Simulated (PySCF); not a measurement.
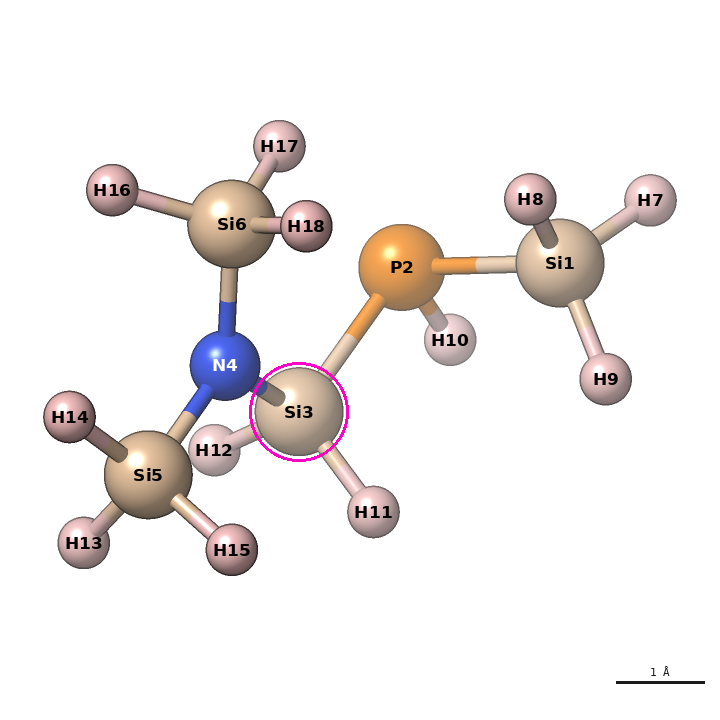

Orthographic view. Atoms fade into the background with distance from the viewer. Geometry: an end point of a reaction path computed with GFN2-xTB.

Question: Which atoms are bonded to the circled atom?

Answer: The circled atom is Si3; it is bonded to P2, N4, H11, H12.

Question: Of Si3 and N4, which is nearer the viewer?

Answer: N4; the bond to Si3 points away from the viewer, so it looks shorter than its 1.73 Å.

Question: Which atom is farthest from the viewer?

Answer: H10, 2.9 Å behind the mean position.

Question: What is the shortest path along bonds from the circled atom to H15?

Answer: Si3–N4–Si5–H15, 3 bonds; through space the two are 3.45 Å apart.

Cost: the PBE0/pcSseg-1 NMR shielding run behind this (18 atoms in its input) took 79 s of wall time on one thread (processor not recorded).
